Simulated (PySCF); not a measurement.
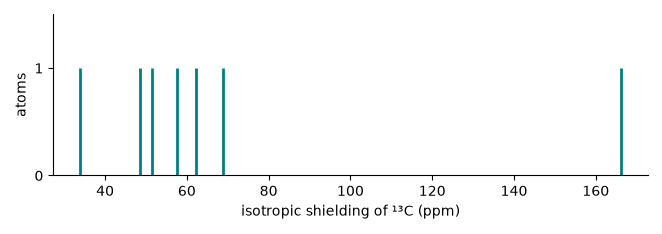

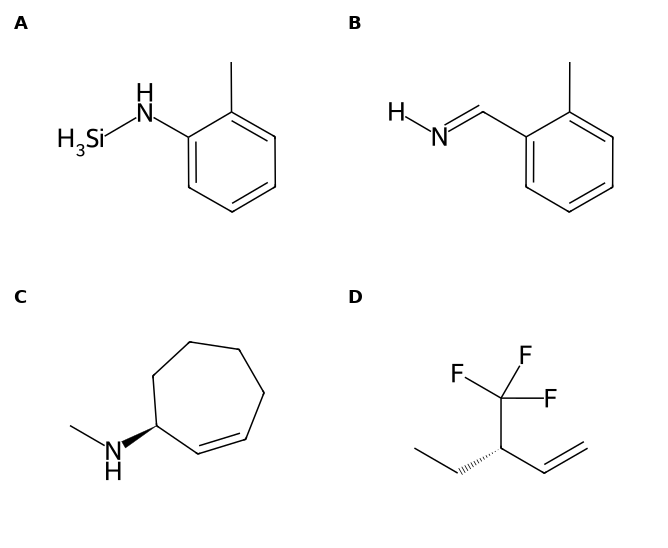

The sticks are computed shieldings of one of the molecules, for one fixed geometry (PBE0-D3(BJ)/def2-SVP) without averaging over rotations. Low shielding means a high chemical shift. Method: GIAO PBE0/pcSseg-1 NMR shielding, non-relativistic, IEF-PCM chloroform (PySCF 2.14.0).

### Match the spectrum to a structure.

A, `Cc1ccccc1N[SiH3]`. Its 7 C atoms give lines at 33.9, 48.6, 51.4, 57.7, 62.3, 68.8, 166.1 ppm.

Timing: 4 timed runs behind this (PBE0/pcSseg-1 NMR shielding; inputs of 18 to 24 atoms) took 30 to 50 s of wall time each, on one thread (processor not recorded).
